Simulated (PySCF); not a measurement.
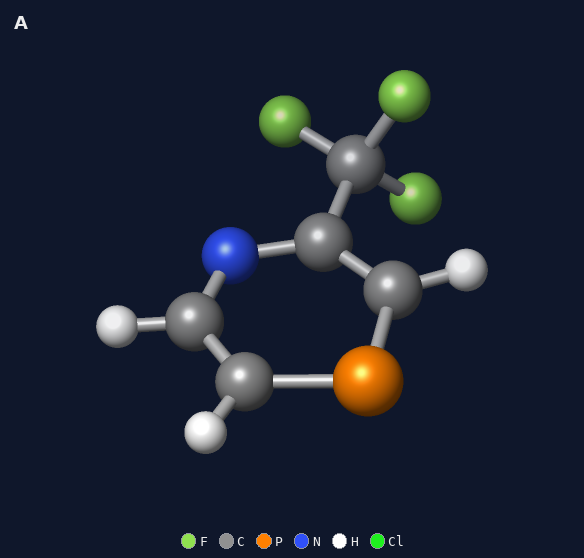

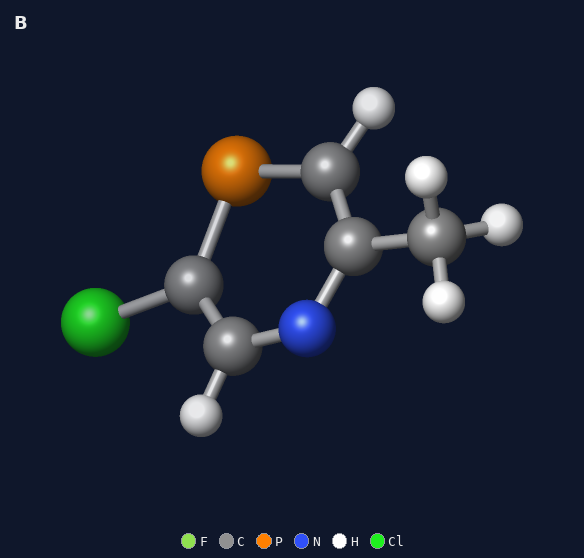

Two related species, optimised with GFN2-xTB; properties computed with PySCF 2.14.0. Both: charge 0, singlet.

Question: What are A and B?

Answer: A is C5H3F3NP (FC(F)(F)c1cpccn1), B is C5H5ClNP (Cc1cpc(Cl)cn1).

Compare them. With CAM-B3LYP/def2-SVPD: dipole moment (D), HOMO–LUMO gap (eV), HOMO energy (Kohn–Sham orbital) (eV), lowest vertical singlet excitation (eV), mean static polarisability (bohr³). With GFN2-xTB: mean P–C length (Å).

| quantity | A | B |
| --- | --- | --- |
| dipole moment (D) | 3.59 | 2.04 |
| HOMO–LUMO gap (eV) | 7.98 | 7.40 |
| HOMO energy (Kohn–Sham orbital) (eV) | −9.52 | −8.64 |
| lowest vertical singlet excitation (eV) | 4.33 | 4.26 |
| mean static polarisability (bohr³) | 87.6 | 102.5 |
| mean P–C length (Å) | 1.738 | 1.738 |

Each is one conformer, and no frequency run is at hand to confirm it as a minimum.

The geometry is semi-empirical. Around P such bond lengths and angles can be off by a tenth of an ångström or more and by several degrees, and values that hang on the shape move with them.

Of two timed runs behind this (TDDFT CAM-B3LYP/def2-SVPD; inputs of 13 atoms), the shorter took 2.2 min of wall time and the longer 2.3 min, on one thread (processor not recorded).
